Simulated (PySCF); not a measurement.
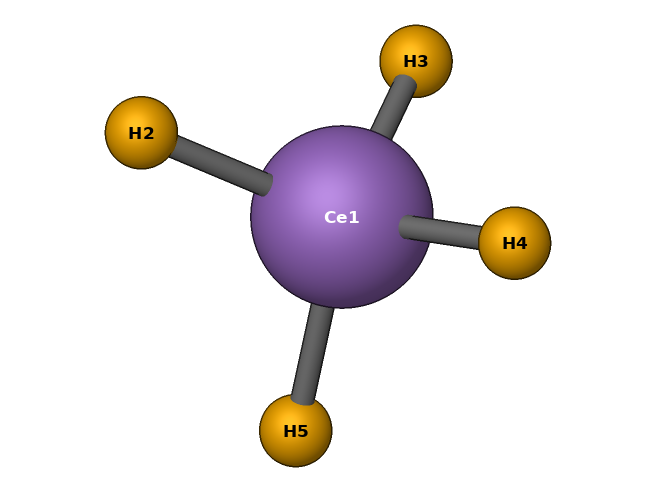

The questions are on Mulliken charges. The species is neutral and a spin singlet. The computed structure is the end point of a PBE0/def2-TZVP with core potentials optimisation. Method: RKS-based PBE0, Ce def2-TZVP with ECP28, H def2-TZVP; scalar-relativistic core potentials; density fitting (PySCF 2.14.0).

List the Mulliken charges.

```
atom  value (e)
 Ce1       0.80
  H2      −0.20
  H3      −0.20
  H4      −0.20
  H5      −0.20
```

Mulliken values depend strongly on the basis set and can even reverse the polarity of a bond. The search tried a few shapes and spins; others may lie lower.

Time and hardware: the PySCF run behind this (5 atoms in its input) took 19 s of wall time on 4 threads (processor not recorded).
